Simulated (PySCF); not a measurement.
## Single-point calculation of AlH$_{3}$BrCl

The run: single-point calculation of AlH$_{3}$BrCl. Method and program: RKS PBE-D4/def2-SVP, density fitting (PySCF 2.14.0).

The geometry is the reactant side of a reaction. The reaction was set up to form Al1–Cl6 and Br2–H5 and to break Al1–Br2 and H5–Cl6 (atoms counted from 1 in the order of the input); sticks are drawn by distance alone. The geometry comes from this level: PBE0-D4/def2-TZVP.

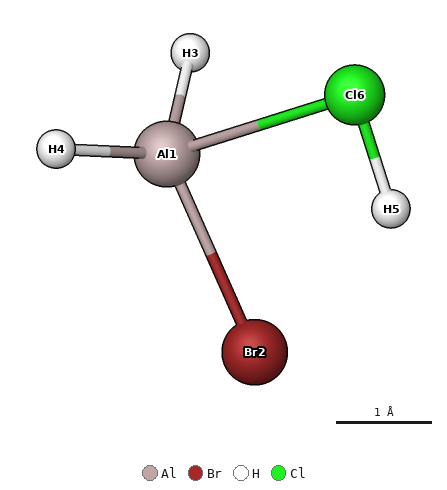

Fig. 1: The structure (ball-and-stick view, seen at a tilt; atoms are numbered from 1 in the order of the input). Sticks mark near contacts. Bond lengths as drawn: Al–Br 2.31 Å, Al–Cl 2.59 Å, Al–H 1.58 Å and Cl–H 1.30 Å.

### Input file
```python
import json, numpy as np
from pyscf import gto, scf, dft, mp, cc
EV, BOHR = 27.211386245988, 0.529177210903
mol = gto.M(atom="""
Al -0.413476 -0.454390 -0.560373
Br 1.877429 -0.755776 -0.508393
H -0.950653 0.502592 -1.691843
H -1.264078 -1.557652 0.177228
H 1.012127 0.989345 1.267273
Cl -0.248626 1.271363 1.368669
""", basis="def2-svp", charge=0, spin=0, max_memory=7225, verbose=0)
def mean_field(mol, dm=None):
    mf = dft.RKS(mol, xc="pbe").density_fit()
    mf.conv_tol = 1e-9; mf.grids.level = 4
    mf.kernel(dm0=dm)
    if not mf.converged: mf = mf.newton().run(mf.mo_coeff, mf.mo_occ)
    assert mf.converged
    return mf
def d4(mol):
    from pyscf.dispersion.dftd4 import DFTD4Dispersion
    real = gto.M(atom=[(mol.atom_pure_symbol(i), mol.atom_coord(i)) for i in range(6)], unit='B', charge=mol.charge, spin=None, basis='def2-svp', verbose=0)
    r = DFTD4Dispersion(real, xc="pbe", atm=True).get_dispersion(grad=True); return r["energy"], r["gradient"]
def energy_and_gradient(mol, dm=None):
    mf = mean_field(mol, dm); e, g = d4(mol)
    return mf, (mf.e_tot + e) * EV, (mf.nuc_grad_method().kernel()[:6] + g) * EV / BOHR
out = {}
mf = mean_field(mol); e = d4(mol)[0]
out.update(energy=(mf.e_tot + e) * EV, converged=True, dispersion=e * EV)
out['s2'] = mf.spin_square()[0]; out['nelec'] = mol.nelec
print(f"Total energy {out['energy']:.6f} eV, <S^2> {out['s2']:.4f}")
json.dump(out, open("out.json", "w"), default=float)
```

Machine: 4 threads of AMD EPYC, 23 GiB of memory available, shared host.

Command:
```bash
OMP_NUM_THREADS=4 python run.py
```

### Output
```
Total energy -89182.388919 eV, <S^2> 0.0000
```

### Key numbers

| quantity | value |
| --- | --- |
| outcome | converged |
| total energy | −89182.3889 eV |
| dispersion energy | −0.1354 eV |
| wall time | 1.8 s (CPU time 5.5 s) |
| peak memory | 0.39 GiB |
